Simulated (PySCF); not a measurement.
**C₇H₇N (SMILES C=Cc1ccccn1): density, localisation and related maps**

The calculation's input:

```
{"job": {"xc": "WP04", "basis": "pcSseg-1", "solvent": "chloroform", "kind": "nmr", "pop": true}, "charge": 0, "multiplicity": 1}
C     -2.660285     0.573345     0.599111
C     -1.864658    -0.327199     0.036178
C     -0.426271    -0.141352    -0.121028
C      0.356067    -1.132804    -0.720650
C      1.716760    -0.926197    -0.854456
C      2.261095     0.260550    -0.388442
C      1.403129     1.184955     0.191925
N      0.106804     0.997062     0.323748
H     -2.254599     1.499024     0.969017
H     -3.719696     0.414319     0.704348
H     -2.257995    -1.262728    -0.340164
H     -0.102191    -2.045517    -1.071889
H      2.343795    -1.676984    -1.314832
H      3.317463     0.463373    -0.471979
H      1.776168     2.128142     0.572023
```

Run with:

```sh
OMP_NUM_THREADS=1 python ens_run.py task.json out
```

Geometry: GFN2-xTB.

Computed with PySCF, WP04/pcSseg-1, SCF density, in a chloroform solvent model, non-relativistic.

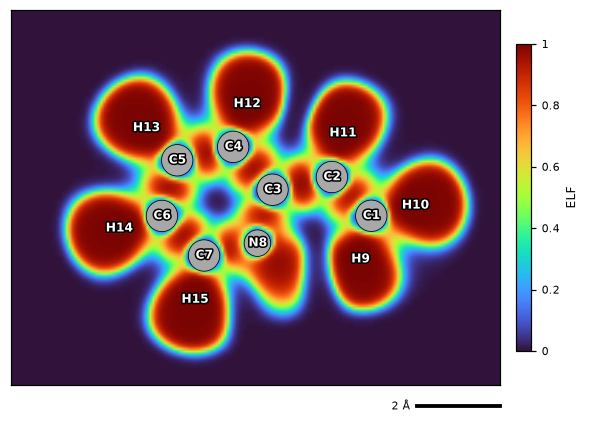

Figure 1. ELF on the molecular plane. Grey discs cover the atomic cores.

Question: What does the map show?

Answer: The plane passes through C, N and H nuclei. C–N (1.32 Å): the ELF peaks at about 0.90 between the atoms; a covalent bond. C–C (1.33 Å): the ELF peaks at about 0.95 between the atoms; a short, multiple covalent bond. C–H (1.08 Å): the ELF climbs to about 1 towards the hydrogen, as it does in any bond to H: an ordinary covalent bond to hydrogen. C–C (1.38 Å): the ELF peaks at about 0.95 between the atoms: localised, covalent bonding. C–C (1.46 Å): the ELF peaks at about 0.95 between the atoms; a covalent bond. The ELF also peaks beside N8, away from the bonds: lone-pair regions.

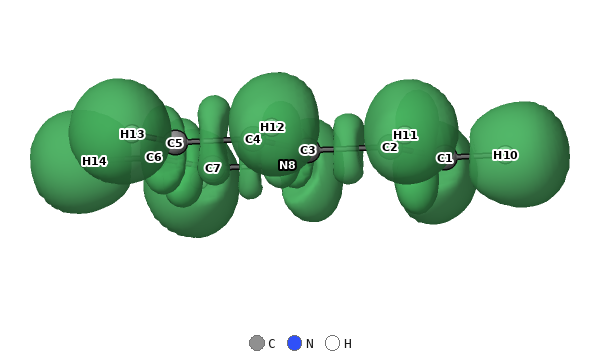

Figure 2. Isosurface of the electron localisation function at 0.8 (green), seen from one side. Core shells and regions of very low density are left out.

Question: What do the ELF domains correspond to?

Answer: The ELF exceeds this value in six regions between bonded C–C atoms (shared pairs), two regions between bonded C–N atoms (shared pairs), seven regions around hydrogen nuclei and one lobe on N, pointing away from the bonds (lone pairs).

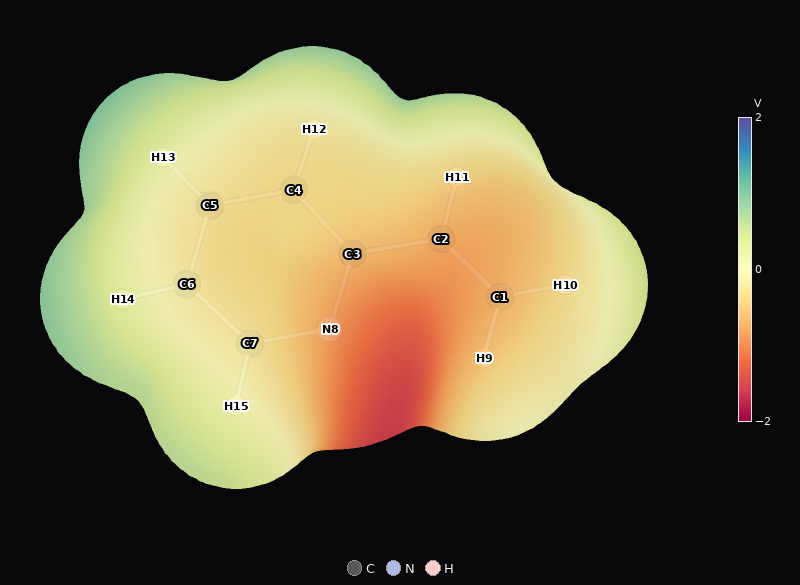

Figure 3. The electrostatic potential painted on the density surface at 0.001 e/bohr³, seen at a tilt; the colour scale runs from red (negative) to blue (positive).

Question: Describe the electrostatic potential map.

Answer: The most negative region (about −1.5 V, or −35 kcal/mol for a unit charge) lies over N8, the most positive (about +1.0 V, or +23 kcal/mol for a unit charge) over H12 and H13. N8 is a likely acceptor of a hydrogen bond.

Run time: the WP04/pcSseg-1 NMR shielding run behind this (15 atoms in its input) needed 21 s of wall time on one thread of Intel Xeon 6975P-C, with a peak memory of 0.87 GiB. The host was shared, so the time is rough.
